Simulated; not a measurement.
## Si₃N₃H₁₃: geometry relaxation (part 2 of 2)

Si₃N₃H₁₃; RKS PBE0-D4/def2-TZVP. The geometry is a transition state displaced along its imaginary mode. The reaction was set up to form Si1–N5 and N2–H4 and to break Si1–N2 and H4–N5 (atoms counted from 1 in the order of the input); sticks are drawn by distance alone.

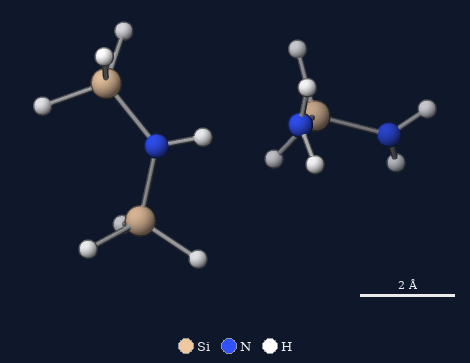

The geometry at step 35 of the log (ball-and-stick view, seen at a tilt).

```
mean field -28304.62511466 eV, -1040.1757873997 hartree, gradient 2.6e-5 eV, S^2 0.000000; 1 other end points of the search recorded, 0 dependent functions left out
the calculation of the forces begins
reference -28304.62516154 eV, -1040.1757891226 hartree; 38, 38 occupied and 244, 244 virtual orbitals, 1841 factors
Total energy: -28305.00319063 eV, -1040.1896814353 hartree
Atom 0 at    -1.053397     1.824989    -0.636752 Å, force    -0.001975     0.002604    -0.001322 eV/Å
Atom 1 at     0.427128     1.707667     0.248774 Å, force     0.001091    -0.001385    -0.000820 eV/Å
Atom 2 at    -1.094762     3.107807    -1.767605 Å, force     0.000103    -0.000997    -0.000087 eV/Å
Atom 3 at     0.555793    -0.371409     0.547658 Å, force     0.000238     0.000093     0.000003 eV/Å
Atom 4 at     0.623265    -1.388980     0.607318 Å, force    -0.000461    -0.002573     0.003897 eV/Å
Atom 5 at     0.680088    -2.037180     2.197093 Å, force    -0.000511     0.001582    -0.001814 eV/Å
Atom 6 at     0.490639    -2.214300    -0.894724 Å, force     0.000318    -0.002794    -0.000471 eV/Å
Atom 7 at    -1.252902     0.608448    -1.464541 Å, force     0.000085    -0.000060     0.000078 eV/Å
Atom 8 at    -2.079251     1.899934     0.439190 Å, force     0.000623    -0.000085    -0.000615 eV/Å
Atom 9 at     0.462673     2.106356     1.174219 Å, force     0.000772     0.000849     0.000102 eV/Å
Atom 10 at     1.301165     1.859372    -0.233490 Å, force    -0.001015     0.000061     0.001353 eV/Å
Atom 11 at    -1.458154     2.959534    -2.693748 Å, force     0.000046    -0.000110     0.000066 eV/Å
Atom 12 at    -1.119635     4.078289    -1.503436 Å, force     0.000101    -0.000779     0.001142 eV/Å
Atom 13 at     1.706699    -1.332372     3.015257 Å, force    -0.000520    -0.000425    -0.000518 eV/Å
Atom 14 at    -0.611549    -1.919068     2.934317 Å, force     0.001506    -0.000280    -0.000893 eV/Å
Atom 15 at     1.026044    -3.479012     2.098344 Å, force    -0.000384     0.001416     0.000101 eV/Å
Atom 16 at     1.083169    -3.569557    -0.746161 Å, force    -0.000077     0.000843     0.000207 eV/Å
Atom 17 at    -0.911569    -2.382571    -1.374711 Å, force     0.000868     0.001152    -0.000041 eV/Å
Atom 18 at     1.224456    -1.458048    -1.947002 Å, force    -0.000808     0.000889    -0.000370 eV/Å
Dipole moment:    -0.004691     0.790785    -0.149704 e Å
```

Trajectory as extended XYZ (Å, eV, eV/Å), 6 of the 58 frames kept, from step=1 to step=58:
```
19
Properties=species:S:1:pos:R:3:forces:R:3 step=1 energy=-28303.36904
Si   -0.7058    1.0552    0.0080   -0.0517  -0.0565   0.1420
N     1.0260    1.6573    0.1857   -0.2656   0.3812  -0.1127
N    -1.0073    1.9232   -1.4306    0.0107   0.1471  -0.0646
H     1.0688   -0.0998    0.3439    5.6812   4.3217   0.6337
N     0.4045   -0.7173    0.2773   -5.5534  -5.3803  -0.4907
Si   -0.0129   -1.4435    1.8394   -0.0540   0.0061  -0.1865
Si    0.4983   -1.7175   -1.1786   -0.0754   0.0404   0.1565
H    -1.8921    0.0968   -0.2711    0.3068   0.1240   0.0444
H    -1.0642    1.3610    1.4406    0.0215   0.0703  -0.0320
H     1.2228    2.2317    0.9884   -0.0448   0.1217   0.0810
H     1.5265    2.0109   -0.6161   -0.0442   0.0809  -0.0372
H    -1.8512    1.7940   -1.9601   -0.0314   0.0091  -0.0537
H    -0.4773    2.7389   -1.6801   -0.0710   0.1182  -0.1165
H     0.6437   -0.6307    2.8823    0.0403   0.0119   0.0667
H    -1.4851   -1.4690    2.0142    0.0462   0.0133  -0.0479
H     0.5102   -2.8349    1.8472   -0.0169  -0.0177   0.0613
H     1.4805   -2.7993   -0.9329    0.0447  -0.0665  -0.0717
H    -0.8305   -2.3089   -1.4705    0.0343   0.0485   0.0772
H     0.9450   -0.8481   -2.2871    0.0227   0.0265  -0.0494
19
Properties=species:S:1:pos:R:3:forces:R:3 step=12 energy=-28304.94575
Si   -0.7538    1.6475   -0.3339   -0.0935  -0.0877   0.0011
N     0.9499    1.7952   -0.1242    0.1309  -0.0304   0.0163
N    -1.4230    2.8428   -1.3558    0.0092   0.1169  -0.0348
H     1.2464   -0.4614    0.4607   -0.0409   0.0755  -0.0324
N     0.8605   -1.3965    0.5301    0.0281  -0.0563   0.0266
Si    0.0245   -1.7545    1.9933    0.0326  -0.0030  -0.0030
Si    0.7444   -2.2519   -0.9607    0.0227  -0.0377   0.0291
H    -1.1238    0.3763   -1.0078    0.0172   0.0237   0.0164
H    -1.2646    1.6460    1.0672    0.0314  -0.0021  -0.0067
H     1.3074    2.2238    0.7146   -0.0402  -0.0007   0.0181
H     1.5410    2.0149   -0.9120   -0.0356  -0.0325  -0.0067
H    -2.1415    2.6118   -2.0215    0.0189   0.0068   0.0293
H    -1.4024    3.8263   -1.1414   -0.0279  -0.0354  -0.0182
H     0.5212   -0.8416    3.0573   -0.0073  -0.0019  -0.0087
H    -1.4504   -1.5827    1.8680   -0.0146   0.0000   0.0307
H     0.2693   -3.1673    2.4017   -0.0045   0.0401  -0.0318
H     1.7812   -3.3163   -1.1102   -0.0386   0.0465   0.0154
H    -0.5880   -2.9134   -1.0343    0.0120  -0.0217  -0.0384
H     0.9015   -1.2991   -2.0912    0.0002  -0.0003  -0.0022
19
Properties=species:S:1:pos:R:3:forces:R:3 step=24 energy=-28304.99128
Si   -0.9914    1.8581   -0.4635   -0.0042  -0.0038   0.0005
N     0.6918    1.6190   -0.1393   -0.0114  -0.0106  -0.0002
N    -1.3704    3.2646   -1.3602    0.0007   0.0085  -0.0020
H     0.7125   -0.4317    0.2451    0.0037   0.0124  -0.0009
N     0.6425   -1.4272    0.4590    0.0016   0.0022  -0.0039
Si    0.1846   -1.8296    2.0638   -0.0144  -0.0197   0.0359
Si    0.9154   -2.4810   -0.8710   -0.0019  -0.0084   0.0068
H    -1.4958    0.7438   -1.3031    0.0020   0.0011   0.0035
H    -1.5909    1.8257    0.8982    0.0003  -0.0011  -0.0035
H     1.0670    1.9965    0.7175    0.0105   0.0065  -0.0001
H     1.3562    1.7350   -0.8909    0.0018   0.0042   0.0019
H    -1.9861    3.2177   -2.1537   -0.0031  -0.0020  -0.0046
H    -1.2937    4.1988   -0.9951    0.0018  -0.0043   0.0025
H     1.0615   -1.1580    3.0677   -0.0256  -0.0235  -0.0278
H    -1.2211   -1.4447    2.3868    0.0365  -0.0039  -0.0060
H     0.3099   -3.3066    2.2115    0.0013   0.0369  -0.0003
H     2.0973   -3.3645   -0.6650    0.0037  -0.0010   0.0000
H    -0.2467   -3.3759   -1.1330    0.0003   0.0074  -0.0037
H     1.1575   -1.6400   -2.0746   -0.0038  -0.0009   0.0019
19
Properties=species:S:1:pos:R:3:forces:R:3 step=35 energy=-28304.99539
Si   -0.9898    1.7997   -0.5090    0.0430  -0.0035   0.0213
N     0.6656    1.6834   -0.0051   -0.0557   0.0122  -0.0534
N    -1.3463    3.0922   -1.5725    0.0085  -0.0015   0.0138
H     0.7467   -0.3584    0.4546   -0.0002   0.0162   0.0045
N     0.6839   -1.3699    0.5751   -0.0041  -0.0558  -0.0088
Si    0.3307   -1.9466    2.1549    0.0020   0.0254  -0.0287
Si    0.7762   -2.2671   -0.8907   -0.0307  -0.0044   0.0256
H    -1.3557    0.5851   -1.2795    0.0020   0.0068   0.0073
H    -1.7205    1.8620    0.7872    0.0129  -0.0009  -0.0244
H     0.9332    2.1556    0.8454    0.0074  -0.0007  -0.0104
H     1.3931    1.7789   -0.7006   -0.0288   0.0015   0.0372
H    -1.8701    2.9354   -2.4166    0.0071  -0.0057   0.0079
H    -1.3552    4.0591   -1.2952    0.0028  -0.0104   0.0002
H     1.4099   -1.6201    3.1313   -0.0171  -0.0037  -0.0121
H    -0.9358   -1.3752    2.6987    0.0252  -0.0129  -0.0061
H     0.1919   -3.4252    2.0696    0.0027   0.0041   0.0026
H     1.7445   -3.3957   -0.7772   -0.0323   0.0351  -0.0072
H    -0.5321   -2.8566   -1.3081    0.0573   0.0240   0.0140
H     1.2297   -1.3367   -1.9622   -0.0018  -0.0256   0.0166
19
Properties=species:S:1:pos:R:3:forces:R:3 step=47 energy=-28305.00248
Si   -1.0480    1.8135   -0.6012    0.0125   0.0125   0.0024
N     0.4891    1.7092    0.1870    0.0234   0.0221   0.0039
N    -1.1793    3.0869   -1.7366   -0.0003  -0.0130   0.0025
H     0.6062   -0.3611    0.5393    0.0006  -0.0097   0.0068
N     0.6407   -1.3801    0.6073    0.0019  -0.0053   0.0199
Si    0.6029   -2.0296    2.1979    0.0033   0.0000  -0.0056
Si    0.5686   -2.2030   -0.8999   -0.0014  -0.0057  -0.0031
H    -1.2892    0.5882   -1.4041    0.0010   0.0014   0.0006
H    -2.0002    1.8935    0.5402    0.0044   0.0003  -0.0065
H     0.5897    2.1375    1.0951   -0.0148  -0.0126  -0.0214
H     1.3293    1.8475   -0.3572   -0.0285  -0.0087   0.0068
H    -1.5849    2.9240   -2.6426    0.0033   0.0009   0.0089
H    -1.2026    4.0598   -1.4813    0.0001  -0.0027   0.0024
H     1.6933   -1.4591    3.0408   -0.0197  -0.0083  -0.0136
H    -0.6793   -1.7552    2.9108    0.0185  -0.0052  -0.0083
H     0.7784   -3.5034    2.0976   -0.0030   0.0297   0.0000
H     1.1566   -3.5589   -0.7375   -0.0003   0.0060  -0.0008
H    -0.8128   -2.3709   -1.4372   -0.0009  -0.0009   0.0025
H     1.3416   -1.4388   -1.9183   -0.0001  -0.0011   0.0024
19
Properties=species:S:1:pos:R:3:forces:R:3 step=58 energy=-28305.00314
Si   -1.0534    1.8250   -0.6368   -0.0020   0.0026  -0.0013
N     0.4271    1.7077    0.2488    0.0011  -0.0014  -0.0008
N    -1.0948    3.1078   -1.7676    0.0001  -0.0010  -0.0001
H     0.5558   -0.3714    0.5477    0.0002   0.0001   0.0000
N     0.6233   -1.3890    0.6073   -0.0005  -0.0026   0.0039
Si    0.6801   -2.0372    2.1971   -0.0005   0.0016  -0.0018
Si    0.4906   -2.2143   -0.8947    0.0003  -0.0028  -0.0005
H    -1.2529    0.6084   -1.4645    0.0001  -0.0001   0.0001
H    -2.0793    1.8999    0.4392    0.0006  -0.0001  -0.0006
H     0.4627    2.1064    1.1742    0.0008   0.0008   0.0001
H     1.3012    1.8594   -0.2335   -0.0010   0.0001   0.0014
H    -1.4582    2.9595   -2.6937    0.0000  -0.0001   0.0001
H    -1.1196    4.0783   -1.5034    0.0001  -0.0008   0.0011
H     1.7067   -1.3324    3.0153   -0.0005  -0.0004  -0.0005
H    -0.6115   -1.9191    2.9343    0.0015  -0.0003  -0.0009
H     1.0260   -3.4790    2.0983   -0.0004   0.0014   0.0001
H     1.0832   -3.5696   -0.7462   -0.0001   0.0008   0.0002
H    -0.9116   -2.3826   -1.3747    0.0009   0.0012   0.0000
H     1.2245   -1.4580   -1.9470   -0.0008   0.0009  -0.0004
```

The run was set up as follows.

The input:
```yaml
crystal:
  periodic: [false, false, false]
  atoms:
    - {symbol: Si, position_ang: [-0.705822, 1.055223, 0.007970]}
    - {symbol: N, position_ang: [1.026039, 1.657274, 0.185705]}
    - {symbol: N, position_ang: [-1.007349, 1.923166, -1.430622]}
    - {symbol: H, position_ang: [1.068809, -0.099760, 0.343876]}
    - {symbol: N, position_ang: [0.404480, -0.717345, 0.277302]}
    - {symbol: Si, position_ang: [-0.012939, -1.443495, 1.839382]}
    - {symbol: Si, position_ang: [0.498263, -1.717508, -1.178608]}
    - {symbol: H, position_ang: [-1.892114, 0.096807, -0.271093]}
    - {symbol: H, position_ang: [-1.064223, 1.361001, 1.440633]}
    - {symbol: H, position_ang: [1.222799, 2.231680, 0.988437]}
    - {symbol: H, position_ang: [1.526537, 2.010862, -0.616097]}
    - {symbol: H, position_ang: [-1.851164, 1.793963, -1.960086]}
    - {symbol: H, position_ang: [-0.477314, 2.738923, -1.680107]}
    - {symbol: H, position_ang: [0.643671, -0.630690, 2.882330]}
    - {symbol: H, position_ang: [-1.485080, -1.468978, 2.014160]}
    - {symbol: H, position_ang: [0.510225, -2.834864, 1.847218]}
    - {symbol: H, position_ang: [1.480525, -2.799302, -0.932895]}
    - {symbol: H, position_ang: [-0.830450, -2.308925, -1.470454]}
    - {symbol: H, position_ang: [0.945008, -0.848132, -2.287051]}
basis:
  gaussian: {orbitals: def2-TZVP}
hamiltonian: {xc: pbe0, dispersion: d4}
relax: {f_tol: 0.005, max_steps: 200}
```

Launch command:
```bash
dft run in.yaml --threads 4 --pin off --events-out ev --progress --plain --max-ram 66560MiB --backend cuda --devices 0, --max-vram 37GiB
```

Results in brief:

```json
{"quantity": "outcome", "value": "converged"}
{"quantity": "total energy", "value": "−28305.0032 eV"}
{"quantity": "mean-field energy", "value": "−28304.6252 eV"}
{"quantity": "dispersion energy", "value": "−0.3780 eV"}
{"quantity": "SCF solution under orbital rotations", "value": "stable"}
{"quantity": "largest force (length of the vector) at the end", "value": "0.005 eV/Å"}
{"quantity": "dipole moment", "value": "3.87 D"}
{"quantity": "hardware", "value": "4 CPU threads and a GPU, shared host"}
{"quantity": "wall time", "value": "3.6 min (CPU time 4.3 min)"}
{"quantity": "peak memory", "value": "0.93 GiB"}
```

Hardware used: one NVIDIA H100 GPU, with 4 threads of AMD EPYC 7R13. The machine and GPU were shared, and the program was a development build.
